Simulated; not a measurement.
**TiH8CO4: one geometry, two states**

Aim: solve TiH8CO4 (two films stacked) from each of its saved states, at one geometry and mesh, and see which is lowest and how they differ.

All numbers below are computed with an electronic-structure code (DFT, PBE, with U_eff = 2.95 eV on Ti d, plane waves, PAW).

## 1. The structure

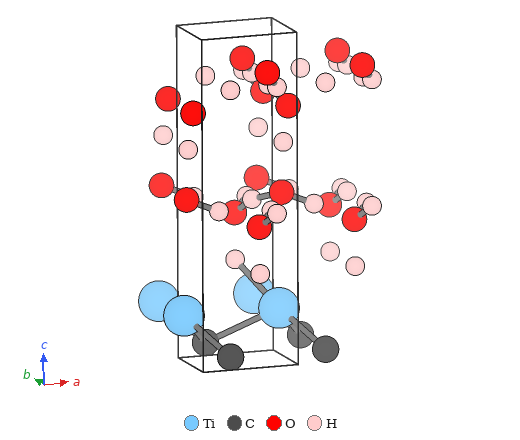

The structure slightly off an axis: titanium blue, carbon dark grey, oxygen red, hydrogen pink. 2×2×1 cells are drawn.

Cell: a = 3.870 Å, b = 3.956 Å, c = 10.177 Å, α = 88.38°, β = 89.99°, γ = 59.66°. First neighbours, in Å of the first eight atoms: Ti1: 1 H at 2.20, 2 C at 2.44 to 2.49; C2: 1 H at 2.01, 1 O at 2.05, 2 Ti at 2.44 to 2.49; O3: 2 H at 1.09 to 1.25; O4: 1 H at 0.99; O5: 3 H at 1.20 to 1.38; O6: 2 H at 1.13 to 1.17; H7: 1 O at 1.45; H8: 1 O at 1.57, 1 Ti at 2.20.

Structure file:

```
CELL_PARAMETERS angstrom
3.86965 0.03710 0.00003
1.96571 3.43276 0.05616
0.00007 0.16601 10.17602
ATOMIC_POSITIONS crystal
Ti 0.01301 0.81185 0.13454
C 0.33458 0.18012 0.03022
O 0.04883 0.82066 0.48158
O 0.71810 0.10540 0.87960
O 0.01445 0.41181 0.76068
O 0.72164 0.47099 0.39937
H 0.01680 0.62236 0.64222
H 0.68199 0.29964 0.26693
H 0.35411 0.68879 0.44573
H 0.34508 0.16819 0.83305
H 0.83010 0.17643 0.45019
H 0.88653 0.72002 0.81361
H 0.84904 0.22283 0.82813
H 0.88936 0.62384 0.43902
```

The states: A, Ti1 up (collinear spin); B, no atom with a moment over 0.3 μB (no spin polarisation). Each run reads its own saved solution as saved_state.

## 2. State A: the run

The input, input.yaml:

```yaml
crystal:
  lattice:
    - [3.869652, 0.037103, 2.6e-05]
    - [1.965705, 3.432761, 0.056156]
    - [6.8e-05, 0.166006, 10.176025]
  atoms:
    - { symbol: Ti, position: [0.013012, 0.811853, 0.134541] }
    - { symbol: C, position: [0.334578, 0.180123, 0.030218] }
    - { symbol: O, position: [0.048831, 0.82066, 0.481584] }
    - { symbol: O, position: [0.718104, 0.105404, 0.879601] }
    - { symbol: O, position: [0.01445, 0.411812, 0.760683] }
    - { symbol: O, position: [0.721637, 0.470989, 0.399368] }
    - { symbol: H, position: [0.016796, 0.622364, 0.642218] }
    - { symbol: H, position: [0.681989, 0.299641, 0.266932] }
    - { symbol: H, position: [0.354114, 0.688787, 0.445733] }
    - { symbol: H, position: [0.345077, 0.16819, 0.833055] }
    - { symbol: H, position: [0.8301, 0.176428, 0.450185] }
    - { symbol: H, position: [0.886533, 0.720017, 0.813612] }
    - { symbol: H, position: [0.849036, 0.22283, 0.828134] }
    - { symbol: H, position: [0.889362, 0.623843, 0.439025] }
kpoints:
  mp_grid: { grid: [5, 5, 2], shift: [0.0, 0.0, 0.5] }
magnetization:
  spin_polarized: true
scf:
  occupations: { method: fermi_dirac }
  lower_state_search: "off"
  max_iter: 200
hamiltonian:
  pseudopotentials: { kind: paw }
  xc: pbe
  hubbard:
    projectors: all-electron-ortho-atomic
    sites: [{ species: Ti, l: d, u_eff: 2.95 }]
basis:
  ecutwfc: 420
  fft_grid_basis: typed
output:
  forces: true
  stress: true
  eigenvalues: true
  bader: true
  populations: true
  elf: true
  write_potential: true
  volumetric_format: npy
  dos:
    e_range: [-12, 8]
    de: 0.05
    projected: { site_lists: { C: [C], H: [H], O: [O], Ti: [Ti] } }
checkpoint:
  read: saved_state
```

Output, shortened:

```text
Warning: checkpoint.read: basis.xc_grid differs: saved 1, current 2 (points along each axis for each point of the dense box; where the key is left out runs that use forces, runs that use the stress, dielectric runs by a finite field, finite-displacement phonons, runs of [...]
Warning: RAYON_NUM_THREADS=2 ignored (pool sized by the plan → 2); use --threads N
Ti: projections on atomic orbitals take those of the free atom [Ne] 3s2 3p6 3d2 4s2, of charge +0.00 (hamiltonian.pseudopotentials.projection_atoms); the dataset's partial waves leave at most 4.1e-7 of an orbital's norm unspanned inside its sphere
C: projections on atomic orbitals take those of the free atom [He] 2s2 2p2, of charge +0.00 (hamiltonian.pseudopotentials.projection_atoms); the dataset's partial waves leave at most 3.7e-9 of an orbital's norm unspanned inside its sphere
O: projections on atomic orbitals take those of the free atom [He] 2s2 2p4, of charge +0.00 (hamiltonian.pseudopotentials.projection_atoms); the dataset's partial waves leave at most 1.9e-8 of an orbital's norm unspanned inside its sphere
H: projections on atomic orbitals take those of the free atom 1s1, of charge +0.00 (hamiltonian.pseudopotentials.projection_atoms); the dataset's partial waves leave at most 1.2e-11 of an orbital's norm unspanned inside its sphere
band count auto-derived: 39 (N_el = 48.0; filled up to band 24; 38 by the electrons, moments and atoms)
[...]
Pseudopotentials: kind: paw
Pseudopotential: Ti, paw, valence charge 12, recommended cutoff 420 eV (normal), Ti.paw
[...]
  atom   7  H     -0.18417693    -1.59137155     1.04442559
  atom   8  H      0.14824933     0.36862272    -0.10795879
[...]
--- Stress (GPa, compression-positive) ---
       -5.700117       0.772390      -0.421841
        0.772385      -9.445250       1.078725
       -0.421882       1.078693     -13.776088
  P = ⅓ Tr σ = -9.6405 GPa (-96.405 kbar)
--- Band table (eV; the first three rows and the last of 50) ---
[...]
Occupation matrices written to <dir>
--- Löwdin populations: 14 sites ---
  site symbol       q [e]    m [muB]
     0     Ti     10.9155     1.5684
     1      C      4.6442    -0.0644
     2      O      6.6747     0.0118
     3      O      6.5762     0.0450
     4      O      6.5784     0.0040
     5      O      6.6437     0.0689
     6      H      0.6896    -0.0003
     7      H      1.0688     0.0358
     8      H      0.6502    -0.0006
     9      H      0.6547    -0.0012
    10      H      0.6419    -0.0007
    11      H      0.6617     0.0003
    12      H      0.6259     0.0004
    13      H      0.6636    -0.0007
  spilling = 0.006479 (of n_electrons = 48.000000)
--- Bader charges: 14 sites ---
  site symbol  charge [e]  shift [e]    m [muB]
     0     Ti      1.5133     0.0012     1.4374
     1      C     -0.8850     0.0007     0.0296
     2      O     -1.2120     0.0059     0.0148
     3      O     -1.1133     0.0015     0.0468
     4      O     -1.0700     0.0085     0.0034
     5      O     -1.1722     0.0065     0.0706
     6      H      0.4711     0.0013    -0.0002
     7      H     -0.1706     0.0000     0.0783
     8      H      0.6253     0.0036     0.0000
     9      H      0.5544     0.0041    -0.0007
    10      H      0.6353     0.0043    -0.0001
    11      H      0.5647     0.0034     0.0004
    12      H      0.6484     0.0005     0.0007
    13      H      0.6107     0.0048     0.0004
  estimated error of the sums over rays = 4.3e-4 e
```

Wall time 72 s (2 threads of an x86-64 CPU, shared host); peak memory 0.62 GiB.

## 3. What state A looks like

Counts of states in windows (eV from the Fermi level; tetrahedra), total and projected:

| from | to | total | up | down | C p | H s | O p | Ti d |
| --- | --- | --- | --- | --- | --- | --- | --- | --- |
| -8.0 | -7.0 | 3.11 | 1.57 | 1.54 | 0.04 | 0.69 | 1.82 | 0.03 |
| -7.0 | -6.0 | 3.35 | 1.69 | 1.66 | 0.09 | 0.71 | 2.22 | 0.03 |
| -6.0 | -5.0 | 2.67 | 1.27 | 1.40 | 0.04 | 0.57 | 1.80 | 0.03 |
| -5.0 | -4.0 | 2.02 | 1.02 | 1.00 | 0.11 | 0.29 | 1.43 | 0.03 |
| -4.0 | -3.0 | 4.03 | 2.02 | 2.01 | 0.26 | 0.28 | 3.17 | 0.10 |
| -3.0 | -2.0 | 5.27 | 2.71 | 2.55 | 0.13 | 0.10 | 4.82 | 0.11 |
| -2.0 | -1.0 | 4.37 | 2.94 | 1.44 | 1.01 | 0.13 | 1.48 | 1.43 |
| -1.0 | 0.0 | 2.19 | 1.18 | 1.00 | 1.09 | 0.15 | 0.28 | 0.53 |
| 0.0 | 1.0 | 2.84 | 0.93 | 1.91 | 1.08 | 0.36 | 0.43 | 0.69 |
| 1.0 | 2.0 | 2.15 | 2.06 | 0.09 | 0.39 | 0.13 | 0.11 | 1.37 |
| 2.0 | 3.0 | 5.06 | 2.14 | 2.92 | 0.58 | 0.56 | 0.26 | 3.24 |
| 3.0 | 4.0 | 3.20 | 0.99 | 2.21 | 0.39 | 0.76 | 0.34 | 1.39 |
| 4.0 | 5.0 | 1.30 | 0.41 | 0.89 | 0.19 | 0.11 | 0.03 | 0.65 |

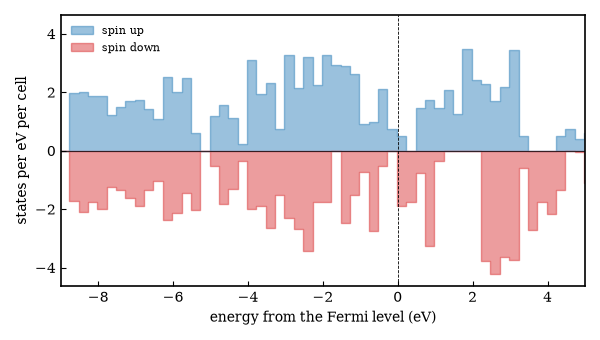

Density of states by spin, in bins of 0.25 eV.

By element, from the tables in the log (a charge is positive for electrons lost):

| element | atoms | Bader charge (e) | Bader volume (Å³) | Löwdin charge (e) | Bader moment, size (μB) |
| --- | --- | --- | --- | --- | --- |
| Ti | 1 | +1.51 | 16.4 | +1.09 | 1.44 |
| C | 1 | -0.89 | 21.3 | -0.64 | 0.03 |
| O | 4 | -1.21 to -1.07 | 15.4 to 18.6 | -0.67 to -0.58 | 0.00 to 0.07 |
| H | 8 | -0.17 to +0.65 | 1.1 to 9.7 | -0.07 to +0.37 | 0.00 to 0.08 |

The Löwdin projection spills 0.6 % of the electrons and depends on the orbitals chosen; where it disagrees with Bader's partition, neither is an observable.

Occupation eigenvalues of the Hubbard shells:

| atom | shell | spin | eigenvalues |
| --- | --- | --- | --- |
| Ti1 | d | up | 0.05 0.09 0.23 0.67 0.91 |
| Ti1 | d | down | 0.02 0.04 0.06 0.11 0.18 |

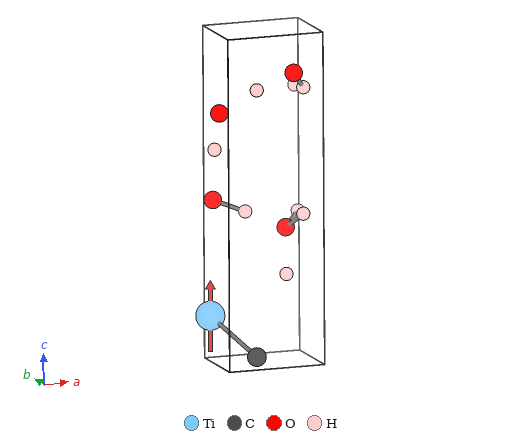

Site moments over 0.3 μB, as arrows (values hang on how the density is shared out, so they can differ from the log's spheres): up red, down blue; without spin-orbit coupling their axis is free, so they are drawn up the page.

## 4. State B: the run

Changes to input.yaml since step 2:

```diff
@@ -23,3 +23,3 @@
 magnetization:
-  spin_polarized: true
+  spin_polarized: false
 scf:
```

Output, shortened:

```text
Warning: checkpoint.read: basis.xc_grid differs: saved 1, current 2 (points along each axis for each point of the dense box; where the key is left out runs that use forces, runs that use the stress, dielectric runs by a finite field, finite-displacement phonons, runs of [...]
Warning: RAYON_NUM_THREADS=2 ignored (pool sized by the plan → 2); use --threads N
Ti: projections on atomic orbitals take those of the free atom [Ne] 3s2 3p6 3d2 4s2, of charge +0.00 (hamiltonian.pseudopotentials.projection_atoms); the dataset's partial waves leave at most 4.1e-7 of an orbital's norm unspanned inside its sphere
C: projections on atomic orbitals take those of the free atom [He] 2s2 2p2, of charge +0.00 (hamiltonian.pseudopotentials.projection_atoms); the dataset's partial waves leave at most 3.7e-9 of an orbital's norm unspanned inside its sphere
[...]
  P = ⅓ Tr σ = -11.2543 GPa (-112.543 kbar)
--- Band table (eV; the first three rows and the last of 25) ---
[...]
Occupation matrices written to <dir>
--- Löwdin populations: 14 sites ---
  site symbol       q [e]
     0     Ti     10.8947
     1      C      4.6260
     2      O      6.6754
     3      O      6.5877
     4      O      6.5782
     5      O      6.6570
     6      H      0.6889
     7      H      1.0697
     8      H      0.6509
     9      H      0.6553
    10      H      0.6426
    11      H      0.6641
    12      H      0.6283
    13      H      0.6649
  spilling = 0.006592 (of n_electrons = 48.000000)
--- Bader charges: 14 sites ---
  site symbol  charge [e]  shift [e]
     0     Ti      1.5911     0.0012
     1      C     -0.9233     0.0010
     2      O     -1.2128     0.0059
     3      O     -1.1159     0.0015
     4      O     -1.0689     0.0085
     5      O     -1.1868     0.0065
     6      H      0.4716     0.0013
     7      H     -0.1858     0.0001
     8      H      0.6252     0.0035
     9      H      0.5541     0.0041
    10      H      0.6347     0.0043
    11      H      0.5623     0.0034
    12      H      0.6448     0.0006
    13      H      0.6099     0.0048
  estimated error of the sums over rays = 4.6e-4 e
```

Wall time 67 s (2 threads of an x86-64 CPU, shared host); peak memory 0.54 GiB.

## 5. State B: levels and charges

States per cell by energy window, from dos.tsv and pdos.tsv (tetrahedra; eV from the Fermi level):

| from | to | total | C p | H s | O p | Ti d |
| --- | --- | --- | --- | --- | --- | --- |
| -8.0 | -7.0 | 2.88 | 0.04 | 0.64 | 1.63 | 0.03 |
| -7.0 | -6.0 | 3.15 | 0.07 | 0.69 | 2.09 | 0.02 |
| -6.0 | -5.0 | 3.37 | 0.07 | 0.72 | 2.25 | 0.05 |
| -5.0 | -4.0 | 2.00 | 0.12 | 0.29 | 1.41 | 0.03 |
| -4.0 | -3.0 | 3.95 | 0.28 | 0.29 | 3.04 | 0.11 |
| -3.0 | -2.0 | 4.68 | 0.16 | 0.10 | 4.25 | 0.07 |
| -2.0 | -1.0 | 4.71 | 1.27 | 0.09 | 2.08 | 1.02 |
| -1.0 | 0.0 | 2.56 | 0.77 | 0.19 | 0.49 | 0.90 |
| 0.0 | 1.0 | 2.54 | 0.64 | 0.17 | 0.28 | 1.22 |
| 1.0 | 2.0 | 5.41 | 0.44 | 0.18 | 0.16 | 4.34 |
| 2.0 | 3.0 | 4.15 | 1.19 | 0.51 | 0.22 | 1.80 |
| 3.0 | 4.0 | 2.00 | 0.26 | 0.97 | 0.44 | 0.15 |
| 4.0 | 5.0 | 0.79 | 0.10 | 0.11 | 0.03 | 0.05 |

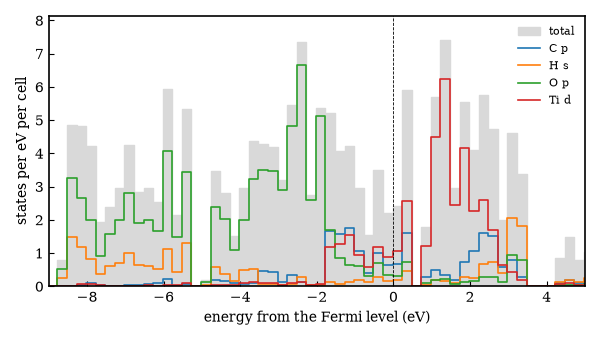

Total and projected density of states, in bins of 0.25 eV.

Gathered by element (positive charge: electrons given up):

| element | atoms | Bader charge (e) | Bader volume (Å³) | Löwdin charge (e) |
| --- | --- | --- | --- | --- |
| Ti | 1 | +1.59 | 15.9 | +1.11 |
| C | 1 | -0.92 | 21.6 | -0.63 |
| O | 4 | -1.21 to -1.07 | 15.4 to 18.6 | -0.67 to -0.58 |
| H | 8 | -0.19 to +0.64 | 1.1 to 9.7 | -0.07 to +0.37 |

Löwdin charges rest on a small set of atomic orbitals that misses 0.7 % of the electrons, so they need not add up to the cell's charge and can differ from Bader's even in sign.

Eigenvalues of the corrected shells' occupation matrices:

| atom | shell | spin | eigenvalues |
| --- | --- | --- | --- |
| Ti1 | d | each | 0.07 0.09 0.12 0.37 0.53 |

## 6. Comparison

| state | free energy (meV/atom) | largest site moment (μB) | size of the net moment (μB/cell) | gap (eV) | pressure (GPa) | largest force (eV/Å) | SCF cycles |
| --- | --- | --- | --- | --- | --- | --- | --- |
| A | 0.0 | 1.44 | 1.68 | metal | -9.6 | 5.61 | 11 |
| B | 26.6 | – | – | metal | -11.3 | 5.30 | 9 |

**Reading.** State A lies lowest, 26.6 meV per atom under state B. At the same volume their pressures differ by 1.6 GPa, the state with the larger moments having the higher pressure, so it wants the larger volume, as magnetism tends to expand a lattice. Not all runs allow spin: where it is off, the gap in energy is mostly the cost of forbidding moments, not two ends of one search.

Limits of this run: the k mesh is coarse if the cell is a metal.
